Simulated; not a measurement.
# Run report: CH3, single-point calculation

CH3, multiplicity 2, computed with PBE0/def2-SVP, UKS, dispersion D4.

The geometry was optimised with B3LYP/def2-SVP.

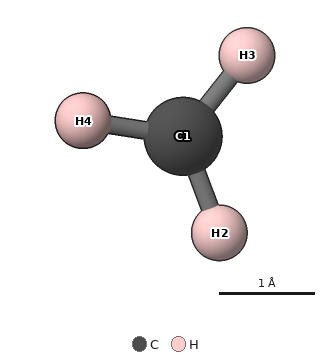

Figure 1. The structure (ball-and-stick view, seen at a tilt; atoms are numbered from 1 in the order of the input). Bond lengths as drawn: C–H 1.09 Å.

## Input
```yaml
crystal:
  periodic: [false, false, false]
  atoms:
    - symbol: C
      position_ang: [0.058335, -1.858353, 0.001284]
    - symbol: H
      position_ang: [-1.031800, -1.869794, 0.037439]
    - symbol: H
      position_ang: [0.635269, -1.912309, 0.925443]
    - symbol: H
      position_ang: [0.571526, -1.792554, -0.958996]
basis:
  gaussian:
    orbitals: def2-SVP
hamiltonian:
  xc: pbe0
  dispersion: d4
magnetization:
  spin_polarized: true
  initial_magnetization: 1
```

Hardware: 8 threads of Arm Neoverse V1, 24 GiB of memory available, shared host.

Run as:
```bash
dft run job.yaml --threads 8 --pin off --max-ram 17400MiB --events-out events.jsonl --progress --plain --runs-dir runs
```

## What the program printed
```
Functional definition: PBE0
  name "PBE0"
  parameter a = 0.25
  parameter kappa = 0.804
  parameter beta = 0.06672455060314922
  exchange = (1 - a)*pbe_x(kappa = kappa, mu = beta*pi^2/3) + a*exact_x
  correlation = pbe_c(beta = beta)
332 factors; their error is unknown
mean field evaluation 1: about -1079.9958 eV, gradient 1.8e1 eV
mean field evaluation 2: about -1080.3331 eV, gradient 1.6e1 eV
mean field evaluation 4: about -1081.7430 eV, gradient 9.2e-2 eV
mean field evaluation 8: about -1081.7409 eV, gradient 2.7e-4 eV
mean field -1081.74088421 eV, -39.7532442643 hartree, gradient 5.6e-5 eV, S^2 0.754469; 0 other end points of the search recorded, 0 dependent functions left out
reference -1081.74090046 eV, -39.7532448617 hartree; 5, 4 occupied and 24, 25 virtual orbitals, 332 factors
Total energy: -1081.75391349 eV, -39.7537230817 hartree
```

## Summary

| quantity | value |
| --- | --- |
| outcome | converged |
| total energy | −39.753723 hartree |
| SCF energy | −39.753245 hartree |
| dispersion energy | −0.000478 hartree |
| basis functions | 29 |
| ⟨S²⟩ | 0.754 |
| SCF solution under orbital rotations | stable |
| peak memory | 0.08 GiB |

Run time: the run behind this (4 atoms in its input) needed 0.12 s on 8 threads of Arm Neoverse V1. The machine was shared with other jobs. The program was a development build.
